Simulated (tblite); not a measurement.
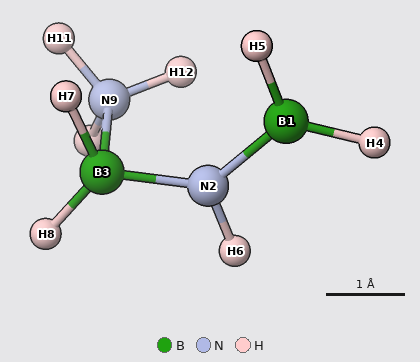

Figure 1. The starting structure (ball-and-stick view, seen at a tilt; atoms are numbered from 1 in the order of the input). Bond lengths as drawn: B–H 1.18 to 1.22 Å, B–N 1.38 to 1.63 Å and H–N 1.00 to 1.03 Å.

Run report: B$_{2}$N$_{2}$H$_{8}$, geometry relaxation (part 1 of 4)

System: B$_{2}$N$_{2}$H$_{8}$, SMILES BN[BH2-][NH3+].
Method: GFN2-xTB geometry optimisation, gas phase (tblite 0.8.0).

### What the program printed
```
step      E/eV     max force
  0    -336.74852    7.176
  1    -337.44271    1.987
  2    -337.68905    1.482
  3    -337.97100    0.866
  4    -338.01954    0.600
  5    -338.08706    0.581
  6    -338.11905    0.512
  7    -338.14903    0.436
  8    -338.16793    0.396
  9    -338.17989    0.226
 10    -338.18581    0.221
 11    -338.19018    0.166
 12    -338.19347    0.180
 13    -338.19651    0.164
 14    -338.19945    0.190
 15    -338.20265    0.172
 16    -338.20656    0.229
 17    -338.21103    0.206
 18    -338.21528    0.199
 19    -338.21910    0.203
 20    -338.22249    0.154
 21    -338.22542    0.176
 22    -338.22821    0.139
 23    -338.23098    0.174
 24    -338.23385    0.183
 25    -338.23673    0.137
 26    -338.23884    0.089
 27    -338.23996    0.067
 28    -338.24064    0.075
 29    -338.24130    0.076
 30    -338.24196    0.061
 31    -338.24248    0.061
 32    -338.24289    0.056
 33    -338.24334    0.072
 34    -338.24397    0.070
 35    -338.24484    0.078
 36    -338.24589    0.104
 37    -338.24730    0.135
 38    -338.24950    0.180
 39    -338.25293    0.192
 40    -338.25639    0.144
 41    -338.25831    0.148
 42    -338.25931    0.125
 43    -338.26066    0.103
 44    -338.26179    0.083
 45    -338.26489    0.094
 46    -338.26721    0.127
 47    -338.26960    0.187
 48    -338.27178    0.190
 49    -338.27585    0.154
 50    -338.27940    0.130
 51    -338.28315    0.122
 52    -338.28583    0.156
 53    -338.28452    0.371
 54    -338.28823    0.125
 55    -338.28961    0.089
 56    -338.29068    0.068
 57    -338.29268    0.094
 58    -338.29308    0.072
 59    -338.29350    0.060
 60    -338.29472    0.059
 61    -338.29550    0.075
 62    -338.29706    0.081
 63    -338.29819    0.062
 64    -338.29884    0.054
 65    -338.29915    0.041
 66    -338.29945    0.047
 67    -338.29989    0.050
 68    -338.30034    0.051
 69    -338.30077    0.052
 70    -338.30128    0.071
 71    -338.30219    0.077
 72    -338.30386    0.115
 73    -338.30593    0.117
 74    -338.30756    0.110
 75    -338.30936    0.155
 76    -338.30710    0.346
 77    -338.31083    0.118
 78    -338.31170    0.104
 79    -338.31397    0.135
 80    -338.31649    0.192
 81    -338.31778    0.123
 82    -338.31883    0.094
 83    -338.32046    0.180
 84    -338.32127    0.074
 85    -338.32174    0.061
 86    -338.32280    0.079
 87    -338.32351    0.088
 88    -338.32483    0.087
 89    -338.32537    0.111
 90    -338.32569    0.053
 91    -338.32587    0.050
 92    -338.32597    0.036
 93    -338.32603    0.026
 94    -338.32613    0.022
 95    -338.32624    0.032
 96    -338.32640    0.042
 97    -338.32655    0.035
 98    -338.32666    0.033
 99    -338.32674    0.040
100    -338.32681    0.040
101    -338.32690    0.039
102    -338.32703    0.043
103    -338.32720    0.028
104    -338.32735    0.020
105    -338.32740    0.016
106    -338.32746    0.013
107    -338.32749    0.010
```

### Trajectory as extended XYZ (Å, eV, eV/Å), 65 of the 108 frames kept, from step=0 to step=107
```
12
Properties=species:S:1:pos:R:3:forces:R:3 step=0 energy=-336.74852
B     1.2867    0.1009    0.1165   -1.7030  -0.2480   0.1930
N    -0.0395   -0.4590    0.1147    5.7790  -1.6090   3.9380
B    -1.2286    0.1873   -0.1716   -2.8480   1.7640  -2.6170
H     2.2204   -0.5615    0.3964   -0.0930   0.0280  -0.1410
H     1.3873    1.2631   -0.1757    0.0270  -0.6600   0.1400
H    -0.1050   -1.4487    0.3933    0.1280   0.7560  -0.0290
H    -1.2105    1.3641   -0.5031   -0.2120   0.1080   2.0380
H    -2.2741   -0.4100   -0.1108    0.0430   0.4850   1.2520
N    -1.0200   -0.1523   -1.7527   -2.0530  -0.2460  -4.2690
H    -1.5818   -0.9622   -2.0230    0.1760  -0.0270  -0.2340
H    -1.3238    0.6308   -2.3441   -0.0020  -0.3080  -0.1680
H    -0.0597   -0.3479   -1.9525    0.7570  -0.0440  -0.1030
12
Properties=species:S:1:pos:R:3:forces:R:3 step=2 energy=-337.68905
B     1.2784    0.1025    0.1247    0.4050  -0.0220   0.3650
N     0.0390   -0.4737    0.1968   -0.9070   0.8110   0.5810
B    -1.2649    0.2103   -0.2395    0.7880  -0.6510  -1.0730
H     2.2177   -0.5585    0.3916    0.1450   0.0480  -0.0950
H     1.3865    1.2443   -0.1720   -0.0080  -0.2500   0.0250
H    -0.1000   -1.4452    0.3983    0.2240  -0.2300   0.3210
H    -1.2178    1.3712   -0.4452   -0.2210   0.3180   1.2940
H    -2.2754   -0.3963   -0.0740    0.0040   0.4060   0.8380
N    -1.0433   -0.1647   -1.8422    0.0560  -0.1580  -0.8630
H    -1.5868   -0.9759   -2.0357   -0.3210  -0.5920  -0.5590
H    -1.3304    0.6369   -2.3616   -0.2480   0.2750  -0.7190
H    -0.0518   -0.3463   -1.9538    0.0830   0.0450  -0.1160
12
Properties=species:S:1:pos:R:3:forces:R:3 step=3 energy=-337.97100
B     1.2953    0.1033    0.1437   -0.5210  -0.2000   0.3250
N     0.0296   -0.4444    0.2555   -0.5000  -0.3200  -0.3270
B    -1.2451    0.1917   -0.3141    0.1660  -0.1400   0.2240
H     2.2223   -0.5549    0.3853    0.3910  -0.1690   0.0460
H     1.3857    1.2253   -0.1694    0.1020   0.1310  -0.0550
H    -0.0885   -1.4549    0.4143    0.2400   0.8010   0.2250
H    -1.2303    1.3879   -0.3657   -0.1150  -0.2300   0.6000
H    -2.2760   -0.3734   -0.0226    0.3790   0.3870   0.2410
N    -1.0480   -0.1775   -1.9157   -0.0460  -0.1680   0.0580
H    -1.6032   -1.0077   -2.0649    0.0980   0.0770  -0.5170
H    -1.3442    0.6526   -2.4002   -0.0770  -0.1950  -0.5050
H    -0.0462   -0.3434   -1.9589   -0.1170   0.0270  -0.3160
12
Properties=species:S:1:pos:R:3:forces:R:3 step=5 energy=-338.08706
B     1.2774    0.0940    0.1710    0.0820   0.0830   0.0700
N     0.0054   -0.4389    0.2601    0.3370   0.1440  -0.3470
B    -1.2324    0.1808   -0.3306   -0.2820   0.2520   0.4410
H     2.2423   -0.5610    0.3850   -0.1480   0.0380   0.0550
H     1.3908    1.2210   -0.1702    0.0430  -0.1370   0.0650
H    -0.0724   -1.4256    0.4382   -0.0720  -0.1270   0.3290
H    -1.2417    1.3784   -0.2957    0.0170  -0.2490   0.1640
H    -2.2543   -0.3415    0.0136    0.1310   0.0750   0.0390
N    -1.0529   -0.1858   -1.9466   -0.2710   0.1400   0.1790
H    -1.6054   -1.0190   -2.1102    0.1710   0.1720  -0.3920
H    -1.3535    0.6429   -2.4461    0.0260  -0.3780  -0.2680
H    -0.0519   -0.3407   -1.9810   -0.0330  -0.0130  -0.3340
12
Properties=species:S:1:pos:R:3:forces:R:3 step=7 energy=-338.14903
B     1.2738    0.0941    0.1911    0.3830   0.1410  -0.1540
N     0.0046   -0.4339    0.2403    0.3780  -0.1090   0.0380
B    -1.2369    0.1866   -0.3131    0.0100   0.0480   0.0980
H     2.2464   -0.5633    0.3894   -0.2560   0.0640   0.1210
H     1.3972    1.2121   -0.1670    0.0480  -0.0410   0.0710
H    -0.0664   -1.4093    0.4734   -0.1480  -0.1670   0.2190
H    -1.2477    1.3604   -0.2432    0.0590   0.2300  -0.0200
H    -2.2354   -0.3191    0.0392   -0.2980  -0.2490   0.1120
N    -1.0653   -0.1828   -1.9501   -0.0870   0.0600   0.0610
H    -1.5977   -1.0173   -2.1636    0.0760   0.0590  -0.1760
H    -1.3590    0.6160   -2.4934   -0.0440  -0.0610  -0.2030
H    -0.0622   -0.3390   -2.0156   -0.1200   0.0240  -0.1680
12
Properties=species:S:1:pos:R:3:forces:R:3 step=8 energy=-338.16793
B     1.2808    0.0973    0.1945    0.2210   0.0310  -0.1710
N     0.0134   -0.4352    0.2334    0.1710  -0.1600   0.1170
B    -1.2385    0.1899   -0.3038    0.1360  -0.1040   0.0310
H     2.2419   -0.5628    0.3939   -0.1020   0.0010   0.1580
H     1.4007    1.2082   -0.1642    0.0730   0.1020   0.0230
H    -0.0678   -1.4068    0.4909   -0.0960  -0.0470   0.1400
H    -1.2484    1.3591   -0.2255    0.0630   0.3090  -0.0600
H    -2.2355   -0.3170    0.0505   -0.2750  -0.2660   0.1040
N    -1.0721   -0.1802   -1.9490    0.0180   0.0590  -0.0590
H    -1.5929   -1.0148   -2.1867    0.0080  -0.0150  -0.0730
H    -1.3619    0.6046   -2.5147   -0.0660   0.0420  -0.1360
H    -0.0686   -0.3379   -2.0320   -0.1500   0.0490  -0.0730
12
Properties=species:S:1:pos:R:3:forces:R:3 step=10 energy=-338.18581
B     1.2933    0.1001    0.1897   -0.0690  -0.0690  -0.0970
N     0.0275   -0.4417    0.2319   -0.1120  -0.0290   0.0580
B    -1.2354    0.1887   -0.2922    0.0390  -0.0630   0.0430
H     2.2359   -0.5633    0.4061    0.1260  -0.0700   0.1670
H     1.4076    1.2108   -0.1613    0.0830   0.1310  -0.0270
H    -0.0727   -1.4071    0.5126    0.0180   0.0390   0.0780
H    -1.2456    1.3693   -0.2142    0.0520   0.0200  -0.0790
H    -2.2449   -0.3267    0.0636    0.0400  -0.1110   0.0060
N    -1.0794   -0.1751   -1.9522   -0.0250   0.0200  -0.1320
H    -1.5882   -1.0126   -2.2089   -0.0420  -0.0340   0.0260
H    -1.3674    0.5966   -2.5384   -0.0780   0.1020  -0.0380
H    -0.0794   -0.3344   -2.0493   -0.0310   0.0630  -0.0050
12
Properties=species:S:1:pos:R:3:forces:R:3 step=12 energy=-338.19347
B     1.2963    0.0974    0.1808   -0.0310  -0.0350   0.0150
N     0.0284   -0.4450    0.2355   -0.0390   0.0670  -0.0200
B    -1.2330    0.1852   -0.2852   -0.0800   0.0360  -0.0050
H     2.2397   -0.5670    0.4225    0.0200   0.0200   0.0920
H     1.4160    1.2187   -0.1615    0.0490  -0.0800  -0.0130
H    -0.0741   -1.4067    0.5274    0.0400   0.0370   0.0640
H    -1.2407    1.3743   -0.2159    0.0250  -0.1670  -0.0610
H    -2.2464   -0.3390    0.0691    0.1630  -0.0100  -0.0420
N    -1.0850   -0.1716   -1.9623   -0.0440   0.0310  -0.0580
H    -1.5890   -1.0134   -2.2158   -0.0470  -0.0010   0.0230
H    -1.3752    0.6003   -2.5502   -0.0640   0.0360   0.0240
H    -0.0856   -0.3285   -2.0569    0.0080   0.0670  -0.0180
12
Properties=species:S:1:pos:R:3:forces:R:3 step=13 energy=-338.19651
B     1.2967    0.0951    0.1778    0.0190  -0.0060   0.0640
N     0.0269   -0.4450    0.2368    0.0340   0.0630  -0.0360
B    -1.2334    0.1841   -0.2826   -0.0550   0.0290  -0.0510
H     2.2424   -0.5683    0.4325   -0.0570   0.0610   0.0540
H     1.4213    1.2202   -0.1620    0.0320  -0.1600  -0.0120
H    -0.0734   -1.4046    0.5365    0.0300   0.0440   0.0500
H    -1.2381    1.3722   -0.2165    0.0060  -0.1490  -0.0530
H    -2.2425   -0.3443    0.0714    0.1250  -0.0040  -0.0420
N    -1.0887   -0.1696   -1.9691   -0.0340   0.0210  -0.0070
H    -1.5906   -1.0140   -2.2195   -0.0360   0.0280   0.0170
H    -1.3808    0.6028   -2.5564   -0.0580   0.0050   0.0430
H    -0.0886   -0.3239   -2.0614   -0.0050   0.0690  -0.0260
12
Properties=species:S:1:pos:R:3:forces:R:3 step=15 energy=-338.20265
B     1.2988    0.0902    0.1767    0.0720   0.0330   0.1210
N     0.0260   -0.4425    0.2370    0.1040  -0.0130  -0.0380
B    -1.2346    0.1816   -0.2815    0.0930  -0.0660  -0.1290
H     2.2442   -0.5674    0.4559   -0.1070   0.0600   0.0240
H     1.4340    1.2134   -0.1642    0.0150  -0.1540  -0.0470
H    -0.0700   -1.3962    0.5579   -0.0030   0.0520   0.0130
H    -1.2330    1.3613   -0.2201   -0.0370   0.0340  -0.0350
H    -2.2287   -0.3555    0.0746   -0.0360  -0.0380  -0.0160
N    -1.0977   -0.1648   -1.9825    0.0050   0.0090   0.0860
H    -1.5959   -1.0133   -2.2269   -0.0140   0.0500   0.0000
H    -1.3959    0.6080   -2.5667   -0.0570  -0.0240   0.0620
H    -0.0958   -0.3102   -2.0728   -0.0360   0.0560  -0.0410
12
Properties=species:S:1:pos:R:3:forces:R:3 step=17 energy=-338.21103
B     1.3060    0.0856    0.1841    0.0250   0.0270   0.1100
N     0.0324   -0.4401    0.2334    0.0400  -0.0920  -0.0280
B    -1.2301    0.1733   -0.2901    0.1290  -0.0940  -0.1300
H     2.2392   -0.5621    0.4917    0.0280  -0.0580   0.0730
H     1.4531    1.1930   -0.1726    0.0250   0.0530  -0.1260
H    -0.0658   -1.3815    0.5861   -0.0200   0.0030  -0.0120
H    -1.2286    1.3480   -0.2341   -0.0770   0.1690   0.0100
H    -2.2116   -0.3758    0.0736   -0.1150  -0.0250  -0.0060
N    -1.1097   -0.1567   -1.9920    0.0270  -0.0100   0.1110
H    -1.6049   -1.0076   -2.2321    0.0170   0.0250  -0.0170
H    -1.4216    0.6148   -2.5706   -0.0600  -0.0150   0.0760
H    -0.1072   -0.2864   -2.0899   -0.0190   0.0160  -0.0600
12
Properties=species:S:1:pos:R:3:forces:R:3 step=18 energy=-338.21528
B     1.3108    0.0840    0.1906   -0.0030   0.0210   0.0720
N     0.0379   -0.4409    0.2302   -0.0070  -0.0910  -0.0250
B    -1.2253    0.1670   -0.2980    0.0500  -0.0310  -0.0810
H     2.2364   -0.5602    0.5129    0.1030  -0.1050   0.1080
H     1.4638    1.1826   -0.1806    0.0300   0.1300  -0.1480
H    -0.0643   -1.3743    0.5999   -0.0180  -0.0380  -0.0140
H    -1.2279    1.3444   -0.2444   -0.0860   0.1270   0.0410
H    -2.2051   -0.3882    0.0710   -0.0740   0.0200  -0.0210
N    -1.1154   -0.1521   -1.9930    0.0230  -0.0160   0.0660
H    -1.6095   -1.0033   -2.2333    0.0320  -0.0020  -0.0210
H    -1.4369    0.6184   -2.5681   -0.0560  -0.0080   0.0900
H    -0.1133   -0.2729   -2.0997    0.0060  -0.0060  -0.0670
12
Properties=species:S:1:pos:R:3:forces:R:3 step=20 energy=-338.22249
B     1.3197    0.0829    0.2055    0.0040   0.0010  -0.0330
N     0.0478   -0.4461    0.2225   -0.0180  -0.0090  -0.0100
B    -1.2167    0.1568   -0.3149   -0.1030   0.0970   0.0610
H     2.2367   -0.5621    0.5560    0.0830  -0.0500   0.1170
H     1.4839    1.1703   -0.2028    0.0210   0.0590  -0.0980
H    -0.0630   -1.3651    0.6228   -0.0090  -0.0640  -0.0270
H    -1.2318    1.3427   -0.2595   -0.0710  -0.0370   0.0820
H    -2.1968   -0.4070    0.0643    0.0260   0.1020  -0.0550
N    -1.1239   -0.1451   -1.9916    0.0180  -0.0290  -0.0630
H    -1.6151   -0.9963   -2.2364    0.0540  -0.0550  -0.0130
H    -1.4663    0.6238   -2.5575   -0.0430   0.0160   0.1060
H    -0.1232   -0.2503   -2.1209    0.0360  -0.0290  -0.0670
12
Properties=species:S:1:pos:R:3:forces:R:3 step=22 energy=-338.22821
B     1.3260    0.0829    0.2151    0.0310  -0.0380  -0.1030
N     0.0530   -0.4505    0.2171    0.0130   0.0710   0.0180
B    -1.2153    0.1556   -0.3236   -0.0300   0.0580   0.1230
H     2.2421   -0.5666    0.5885   -0.0640   0.0910   0.0550
H     1.4966    1.1662   -0.2245    0.0070  -0.1170   0.0050
H    -0.0629   -1.3635    0.6330   -0.0020   0.0000  -0.0600
H    -1.2418    1.3426   -0.2584   -0.0260  -0.0710   0.0620
H    -2.1930   -0.4086    0.0578    0.0050   0.0730  -0.0420
N    -1.1262   -0.1441   -1.9934    0.0160  -0.0170  -0.0700
H    -1.6136   -0.9966   -2.2411    0.0540  -0.0690  -0.0020
H    -1.4870    0.6269   -2.5435   -0.0280   0.0330   0.0680
H    -0.1267   -0.2398   -2.1396    0.0250  -0.0140  -0.0530
12
Properties=species:S:1:pos:R:3:forces:R:3 step=23 energy=-338.23098
B     1.3288    0.0820    0.2163    0.0270  -0.0500  -0.1040
N     0.0545   -0.4508    0.2158    0.0120   0.0740   0.0320
B    -1.2157    0.1572   -0.3241    0.0520  -0.0060   0.0980
H     2.2438   -0.5669    0.6024   -0.1130   0.1310   0.0220
H     1.5013    1.1629   -0.2339    0.0080  -0.1580   0.0320
H    -0.0629   -1.3636    0.6340    0.0000   0.0400  -0.0700
H    -1.2477    1.3415   -0.2539    0.0000  -0.0250   0.0400
H    -2.1920   -0.4051    0.0542   -0.0400   0.0240  -0.0170
N    -1.1260   -0.1451   -1.9963    0.0170  -0.0060  -0.0240
H    -1.6108   -0.9994   -2.2434    0.0510  -0.0510   0.0000
H    -1.4955    0.6289   -2.5352   -0.0180   0.0230   0.0380
H    -0.1266   -0.2372   -2.1485    0.0030   0.0040  -0.0470
```

Run time: the GFN2-xTB geometry optimisation behind this (12 atoms in its input) took 0.47 s of wall time on one thread of Arm Neoverse V2. The host was shared with other jobs, which can slow a run.
